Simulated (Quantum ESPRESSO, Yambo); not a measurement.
# Beyond one shot: HfS2 (1T monolayer), part 2 of 2

Aim: iterate the self-energy on HfS2 (1T monolayer) and follow the gap from cycle to cycle.

Quantum ESPRESSO 7.5 and Yambo 5.3.0; PBE and many-body steps on it, plane waves. Known limits of the many-body steps: not at the basis limit; no spin-orbit coupling.

So far. Step 4 (G0W0): The gap on the mesh goes from 1.33 eV to 2.98 eV, a correction of +1.65 eV. Step 5 (evGW0, cycle 1): Against G0W0 in Yambo (6×6×1 mesh, 98 bands, screening to 108.8 eV, Godby-Needs plasmon pole), the gap moves by +0.256 eV.

## (6) evGW0, cycle 2

Level of this step: evGW0 on PBE, plane waves, norm-conserving pseudopotentials (Yambo).

The corrected levels of the last cycle go back in.

Contents of gw3.in:

```
HF_and_locXC
gw0
dyson
ppa
em1d
rim_cut
rim_w
RandQpts= 3000000
RandGvec= 100 RL
CUTGeo= "slab z"
RandGvecW= 9 RL
EXXRLvcs= 50 Ry
VXCRLvcs= 200 Ry
Chimod= "HARTREE"
% BndsRnXp
 1 | 98 |
%
NGsBlkXp= 8 Ry
% LongDrXp
 1 | 1 | 0 |
%
% GbndRnge
 1 | 98 |
%
DysSolver= "n"
ExtendOut
PPAPntXp= 27.21138 eV
% QPkrange
 1 | 7 | 5 | 17 |
%
GfnQPdb= "E < ./gw2_fix/ndb.QP"
```

The run is started by

```sh
> OMP_NUM_THREADS=1 mpirun -n 4 yambo -F gw3.in -J gw3,gw1_W -C gw3 > gw3.log
```

Output:

```text
 Yambo, version 5.3.0

 [02] CORE Variables Setup
 =========================

  [... cell, symmetries and grids as in the set-up ...]

  [02.05] Energies & Occupations
  ==============================

  [X] === General ===
  [X] Electronic Temperature                        :  0.000000  0.000000 [eV K]
  [X] Bosonic    Temperature                        :  0.000000  0.000000 [eV K]
  [X] Finite Temperature mode                       : no
  [X] El. density                                   :  0.12998E+24 [cm-3]
[...]
Sx RL components                                 :   7467

  QP @ state[ 1 ] K range                          :   1   7
  QP @ state[ 1 ] b range                          :   5  17
  GF energies kind                                 : Perdew, Burke & Ernzerhof(X)+Perdew, Burke & Ernzerhof(C)+ E < ./gw1/ndb.QP + @E Fit+ E < ./gw2_fix/
  GF WF`s kind                                     : Perdew, Burke & Ernzerhof(X)+Perdew, Burke & Ernzerhof(C)
  Xs energies kind                                 : Perdew, Burke & Ernzerhof(X)+Perdew, Burke & Ernzerhof(C)
  Xs WF`s kind                                     : Perdew, Burke & Ernzerhof(X)+Perdew, Burke & Ernzerhof(C)

 [16] Game Over & Game summary
```

Numbers from this step:

| Property | Result |
| --- | --- |
| quasiparticle gap on the mesh | 3.273 eV |
| gap of the density functional on the mesh | 1.333 eV |
| k of the valence top | 0, 0, 0 |
| k of the conduction bottom | 0, -0.5, 0 |
| least direct quasiparticle gap on the computed points | 4.370 eV |

Against the cycle before, the gap moves by +0.038 eV.

The program's own table gives 3.629 eV, which is too large where the input levels are shifted: this version takes Σc at the unshifted level E₀, yet steps from the shifted one. The value above is the Newton step from E₀, E₀ + Z(Σc + Σx − Vxc), rebuilt from the printed columns.

## (7) evGW0, cycle 3

gw4.in, as its differences from gw3.in of step 6:

```diff
@@ -30,2 +30,2 @@
 %
-GfnQPdb= "E < ./gw2_fix/ndb.QP"
+GfnQPdb= "E < ./gw3_fix/ndb.QP"
```

The run is started by

```sh
> OMP_NUM_THREADS=1 mpirun -n 4 yambo -F gw4.in -J gw4,gw1_W -C gw4 > gw4.log
```

Output:

```text
 Yambo, version 5.3.0

 [02] CORE Variables Setup
 =========================

  [... cell, symmetries and grids as in the set-up ...]

  [02.05] Energies & Occupations
  ==============================

  [X] === General ===
  [X] Electronic Temperature                        :  0.000000  0.000000 [eV K]
  [X] Bosonic    Temperature                        :  0.000000  0.000000 [eV K]
  [X] Finite Temperature mode                       : no
  [X] El. density                                   :  0.12998E+24 [cm-3]
[...]
Sx RL components                                 :   7467

  QP @ state[ 1 ] K range                          :   1   7
  QP @ state[ 1 ] b range                          :   5  17
  GF energies kind                                 : Perdew, Burke & Ernzerhof(X)+Perdew, Burke & Ernzerhof(C)+ E < ./gw1/ndb.QP + @E Fit+ E < ./gw2_fix/
  GF WF`s kind                                     : Perdew, Burke & Ernzerhof(X)+Perdew, Burke & Ernzerhof(C)
  Xs energies kind                                 : Perdew, Burke & Ernzerhof(X)+Perdew, Burke & Ernzerhof(C)
  Xs WF`s kind                                     : Perdew, Burke & Ernzerhof(X)+Perdew, Burke & Ernzerhof(C)

 [16] Game Over & Game summary
```

Numbers from this step:

```
quasiparticle gap on the mesh                         : 3.279 eV
gap of the density functional on the mesh             : 1.333 eV
k of the valence top                                  : 0, 0, 0
k of the conduction bottom                            : 0, -0.5, 0
least direct quasiparticle gap on the computed points : 4.378 eV
```

Against the cycle before, the gap moves by +0.006 eV.

The program's own table gives 3.640 eV, which is too large where the input levels are shifted: this version takes Σc at the unshifted level E₀, yet steps from the shifted one. The value above is the Newton step from E₀, E₀ + Z(Σc + Σx − Vxc), rebuilt from the printed columns.

## (8) evGW, cycle 1

This step: evGW on PBE, plane waves, norm-conserving pseudopotentials.

gw5.in, as its differences from gw4.in of step 7:

```diff
@@ -30,2 +30,3 @@
 %
-GfnQPdb= "E < ./gw3_fix/ndb.QP"
+GfnQPdb= "E < ./gw1/ndb.QP"
+XfnQPdb= "E < ./gw1/ndb.QP"
```

The run is started by

```sh
> OMP_NUM_THREADS=1 mpirun -n 4 yambo -F gw5.in -J gw5 -C gw5 > gw5.log
```

Output:

```text
 Yambo, version 5.3.0

 [02] CORE Variables Setup
 =========================

  [... cell, symmetries and grids as in the set-up ...]

  [02.05] Energies & Occupations
  ==============================

  [X] === General ===
  [X] Electronic Temperature                        :  0.000000  0.000000 [eV K]
  [X] Bosonic    Temperature                        :  0.000000  0.000000 [eV K]
  [X] Finite Temperature mode                       : no
  [X] El. density                                   :  0.12998E+24 [cm-3]
[...]
Sx RL components                                 :   7467

  QP @ state[ 1 ] K range                          :   1   7
  QP @ state[ 1 ] b range                          :   5  17
  GF energies kind                                 : Perdew, Burke & Ernzerhof(X)+Perdew, Burke & Ernzerhof(C)+ E < ./gw1/ndb.QP + @E Fit
  GF WF`s kind                                     : Perdew, Burke & Ernzerhof(X)+Perdew, Burke & Ernzerhof(C)
  Xs energies kind                                 : Perdew, Burke & Ernzerhof(X)+Perdew, Burke & Ernzerhof(C)
  Xs WF`s kind                                     : Perdew, Burke & Ernzerhof(X)+Perdew, Burke & Ernzerhof(C)

 [18] Game Over & Game summary
```

Numbers from this step:

- quasiparticle gap on the mesh: 3.594 eV
- gap of the density functional on the mesh: 1.333 eV
- k of the valence top: 0, 0, 0
- k of the conduction bottom: 0, -0.5, 0
- least direct quasiparticle gap on the computed points: 4.718 eV

Against G0W0 in Yambo (6×6×1 mesh, 98 bands, screening to 108.8 eV, Godby-Needs plasmon pole), the gap moves by +0.615 eV.

The program's own table gives 3.864 eV, which is too large where the input levels are shifted: this version takes Σc at the unshifted level E₀, yet steps from the shifted one. The value above is the Newton step from E₀, E₀ + Z(Σc + Σx − Vxc), rebuilt from the printed columns.

## (9) evGW, cycle 2

gw6.in, as its differences from gw5.in of step 8:

```diff
@@ -30,3 +30,3 @@
 %
-GfnQPdb= "E < ./gw1/ndb.QP"
-XfnQPdb= "E < ./gw1/ndb.QP"
+GfnQPdb= "E < ./gw5_fix/ndb.QP"
+XfnQPdb= "E < ./gw5_fix/ndb.QP"
```

The run is started by

```sh
> OMP_NUM_THREADS=1 mpirun -n 4 yambo -F gw6.in -J gw6 -C gw6 > gw6.log
```

Output:

```text
 Yambo, version 5.3.0

 [02] CORE Variables Setup
 =========================

  [... cell, symmetries and grids as in the set-up ...]

  [02.05] Energies & Occupations
  ==============================

  [X] === General ===
  [X] Electronic Temperature                        :  0.000000  0.000000 [eV K]
  [X] Bosonic    Temperature                        :  0.000000  0.000000 [eV K]
  [X] Finite Temperature mode                       : no
  [X] El. density                                   :  0.12998E+24 [cm-3]
[...]
Sx RL components                                 :   7467

  QP @ state[ 1 ] K range                          :   1   7
  QP @ state[ 1 ] b range                          :   5  17
  GF energies kind                                 : Perdew, Burke & Ernzerhof(X)+Perdew, Burke & Ernzerhof(C)+ E < ./gw1/ndb.QP + @E Fit+ E < ./gw5_fix/
  GF WF`s kind                                     : Perdew, Burke & Ernzerhof(X)+Perdew, Burke & Ernzerhof(C)
  Xs energies kind                                 : Perdew, Burke & Ernzerhof(X)+Perdew, Burke & Ernzerhof(C)
  Xs WF`s kind                                     : Perdew, Burke & Ernzerhof(X)+Perdew, Burke & Ernzerhof(C)

 [18] Game Over & Game summary
```

Numbers from this step:

```
quasiparticle gap on the mesh                         : 3.788 eV
gap of the density functional on the mesh             : 1.333 eV
k of the valence top                                  : 0, 0, 0
k of the conduction bottom                            : 0, -0.5, 0
least direct quasiparticle gap on the computed points : 4.940 eV
```

Against the cycle before, the gap moves by +0.194 eV.

The program's own table gives 4.124 eV, which is too large where the input levels are shifted: this version takes Σc at the unshifted level E₀, yet steps from the shifted one. The value above is the Newton step from E₀, E₀ + Z(Σc + Σx − Vxc), rebuilt from the printed columns.

## (10) evGW, cycle 3

gw7.in, as its differences from gw6.in of step 9:

```diff
@@ -30,3 +30,3 @@
 %
-GfnQPdb= "E < ./gw5_fix/ndb.QP"
-XfnQPdb= "E < ./gw5_fix/ndb.QP"
+GfnQPdb= "E < ./gw6_fix/ndb.QP"
+XfnQPdb= "E < ./gw6_fix/ndb.QP"
```

The run is started by

```sh
> OMP_NUM_THREADS=1 mpirun -n 4 yambo -F gw7.in -J gw7 -C gw7 > gw7.log
```

Output:

```text
 Yambo, version 5.3.0

 [02] CORE Variables Setup
 =========================

  [... cell, symmetries and grids as in the set-up ...]

  [02.05] Energies & Occupations
  ==============================

  [X] === General ===
  [X] Electronic Temperature                        :  0.000000  0.000000 [eV K]
  [X] Bosonic    Temperature                        :  0.000000  0.000000 [eV K]
  [X] Finite Temperature mode                       : no
  [X] El. density                                   :  0.12998E+24 [cm-3]
[...]
Sx RL components                                 :   7467

  QP @ state[ 1 ] K range                          :   1   7
  QP @ state[ 1 ] b range                          :   5  17
  GF energies kind                                 : Perdew, Burke & Ernzerhof(X)+Perdew, Burke & Ernzerhof(C)+ E < ./gw1/ndb.QP + @E Fit+ E < ./gw5_fix/
  GF WF`s kind                                     : Perdew, Burke & Ernzerhof(X)+Perdew, Burke & Ernzerhof(C)
  Xs energies kind                                 : Perdew, Burke & Ernzerhof(X)+Perdew, Burke & Ernzerhof(C)
  Xs WF`s kind                                     : Perdew, Burke & Ernzerhof(X)+Perdew, Burke & Ernzerhof(C)

 [18] Game Over & Game summary
```

This step gave:

- quasiparticle gap on the mesh: 3.846 eV
- gap of the density functional on the mesh: 1.333 eV
- k of the valence top: 0, 0, 0
- k of the conduction bottom: 0, -0.5, 0
- least direct quasiparticle gap on the computed points: 5.006 eV

Against the cycle before, the gap moves by +0.058 eV.

The program's own table gives 4.200 eV, which is too large where the input levels are shifted: this version takes Σc at the unshifted level E₀, yet steps from the shifted one. The value above is the Newton step from E₀, E₀ + Z(Σc + Σx − Vxc), rebuilt from the printed columns.

## (11) evGW, cycle 4

gw8.in, as its differences from gw7.in of step 10:

```diff
@@ -30,3 +30,3 @@
 %
-GfnQPdb= "E < ./gw6_fix/ndb.QP"
-XfnQPdb= "E < ./gw6_fix/ndb.QP"
+GfnQPdb= "E < ./gw7_fix/ndb.QP"
+XfnQPdb= "E < ./gw7_fix/ndb.QP"
```

The run is started by

```sh
> OMP_NUM_THREADS=1 mpirun -n 4 yambo -F gw8.in -J gw8 -C gw8 > gw8.log
```

Output:

```text
 Yambo, version 5.3.0

 [02] CORE Variables Setup
 =========================

  [... cell, symmetries and grids as in the set-up ...]

  [02.05] Energies & Occupations
  ==============================

  [X] === General ===
  [X] Electronic Temperature                        :  0.000000  0.000000 [eV K]
  [X] Bosonic    Temperature                        :  0.000000  0.000000 [eV K]
  [X] Finite Temperature mode                       : no
  [X] El. density                                   :  0.12998E+24 [cm-3]
[...]
Sx RL components                                 :   7467

  QP @ state[ 1 ] K range                          :   1   7
  QP @ state[ 1 ] b range                          :   5  17
  GF energies kind                                 : Perdew, Burke & Ernzerhof(X)+Perdew, Burke & Ernzerhof(C)+ E < ./gw1/ndb.QP + @E Fit+ E < ./gw5_fix/
  GF WF`s kind                                     : Perdew, Burke & Ernzerhof(X)+Perdew, Burke & Ernzerhof(C)
  Xs energies kind                                 : Perdew, Burke & Ernzerhof(X)+Perdew, Burke & Ernzerhof(C)
  Xs WF`s kind                                     : Perdew, Burke & Ernzerhof(X)+Perdew, Burke & Ernzerhof(C)

 [18] Game Over & Game summary
```

Numbers from this step:

- quasiparticle gap on the mesh: 3.863 eV
- gap of the density functional on the mesh: 1.333 eV
- k of the valence top: 0, 0, 0
- k of the conduction bottom: 0, -0.5, 0
- least direct quasiparticle gap on the computed points: 5.026 eV

Against the cycle before, the gap moves by +0.017 eV.

The program's own table gives 4.222 eV, which is too large where the input levels are shifted: this version takes Σc at the unshifted level E₀, yet steps from the shifted one. The value above is the Newton step from E₀, E₀ + Z(Σc + Σx − Vxc), rebuilt from the printed columns.

## (12) evGW, cycle 5

gw9.in, as its differences from gw8.in of step 11:

```diff
@@ -30,3 +30,3 @@
 %
-GfnQPdb= "E < ./gw7_fix/ndb.QP"
-XfnQPdb= "E < ./gw7_fix/ndb.QP"
+GfnQPdb= "E < ./gw8_fix/ndb.QP"
+XfnQPdb= "E < ./gw8_fix/ndb.QP"
```

The run is started by

```sh
> OMP_NUM_THREADS=1 mpirun -n 4 yambo -F gw9.in -J gw9 -C gw9 > gw9.log
```

Output:

```text
 Yambo, version 5.3.0

 [02] CORE Variables Setup
 =========================

  [... cell, symmetries and grids as in the set-up ...]

  [02.05] Energies & Occupations
  ==============================

  [X] === General ===
  [X] Electronic Temperature                        :  0.000000  0.000000 [eV K]
  [X] Bosonic    Temperature                        :  0.000000  0.000000 [eV K]
  [X] Finite Temperature mode                       : no
  [X] El. density                                   :  0.12998E+24 [cm-3]
[...]
Sx RL components                                 :   7467

  QP @ state[ 1 ] K range                          :   1   7
  QP @ state[ 1 ] b range                          :   5  17
  GF energies kind                                 : Perdew, Burke & Ernzerhof(X)+Perdew, Burke & Ernzerhof(C)+ E < ./gw1/ndb.QP + @E Fit+ E < ./gw5_fix/
  GF WF`s kind                                     : Perdew, Burke & Ernzerhof(X)+Perdew, Burke & Ernzerhof(C)
  Xs energies kind                                 : Perdew, Burke & Ernzerhof(X)+Perdew, Burke & Ernzerhof(C)
  Xs WF`s kind                                     : Perdew, Burke & Ernzerhof(X)+Perdew, Burke & Ernzerhof(C)

 [18] Game Over & Game summary
```

Numbers from this step:

```yaml
quasiparticle_gap_on_the_mesh: 3.868 eV
gap_of_the_density_functional_on_the_mesh: 1.333 eV
k_of_the_valence_top: 0, 0, 0
k_of_the_conduction_bottom: 0, -0.5, 0
least_direct_quasiparticle_gap_on_the_computed_points: 5.031 eV
```

Against the cycle before, the gap moves by +0.004 eV.

The program's own table gives 4.228 eV, which is too large where the input levels are shifted: this version takes Σc at the unshifted level E₀, yet steps from the shifted one. The value above is the Newton step from E₀, E₀ + Z(Σc + Σx − Vxc), rebuilt from the printed columns.

## (13) The runs together

```csv
run,mesh,bands,screening cutoff (eV),DFT gap (eV),gap on the mesh (eV),direct (eV)
G0W0,6×6×1,98,108.8,1.333,2.979,4.005
"evGW0, cycle 1",6×6×1,98,108.8,1.333,3.235,4.322
"evGW0, cycle 2",6×6×1,98,108.8,1.333,3.273,4.370
"evGW0, cycle 3",6×6×1,98,108.8,1.333,3.279,4.378
"evGW, cycle 1",6×6×1,98,108.8,1.333,3.594,4.718
"evGW, cycle 2",6×6×1,98,108.8,1.333,3.788,4.940
"evGW, cycle 3",6×6×1,98,108.8,1.333,3.846,5.006
"evGW, cycle 4",6×6×1,98,108.8,1.333,3.863,5.026
"evGW, cycle 5",6×6×1,98,108.8,1.333,3.868,5.031
```

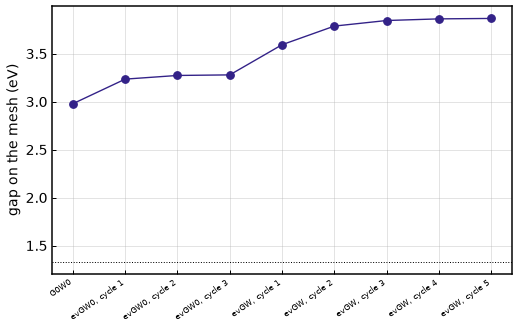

The gap through the cycles; the dotted line is the starting gap.

## (14) Summary of results

| Quantity | Value |
| --- | --- |
| G0W0 | 2.979 eV |
| evGW0, cycle 1 | 3.235 eV |
| evGW0, cycle 2 | 3.273 eV |
| evGW0, cycle 3 | 3.279 eV |
| evGW, cycle 1 | 3.594 eV |
| evGW, cycle 2 | 3.788 eV |
| evGW, cycle 3 | 3.846 eV |
| evGW, cycle 4 | 3.863 eV |
| evGW, cycle 5 | 3.868 eV |
| known limits | not at the basis limit; no spin-orbit coupling |

evGW0 ends at 3.28 eV, +0.30 eV from G0W0, after 3 cycles; the last moved the gap by 0.006 eV. evGW ends at 3.87 eV, +0.89 eV from G0W0, after 5 cycles; the last moved the gap by 0.004 eV. Bands and cutoff are finite, so the gap is not at the basis limit. The miss can reach some tenths of an eV and take either sign; the mesh is an error of its own. The many-body steps are scalar-relativistic: spin-orbit coupling is not in them.

[Paths, hosts, dates, memory and timing lines, banners, echoed tables and standing remarks are left out of the program output.]

[Logs are printed without paths, hosts, clocks, repeated set-up lines and the standing remarks that a program may print on its own settings, such as how far it seeks lower states.]

[Runs of the session that timed out or met a known fault of the program may be left out.]

[Hosts, paths, dates, database ids (printed as entryN), source tags and the programs' standing remarks are cut or masked in the printed files.]
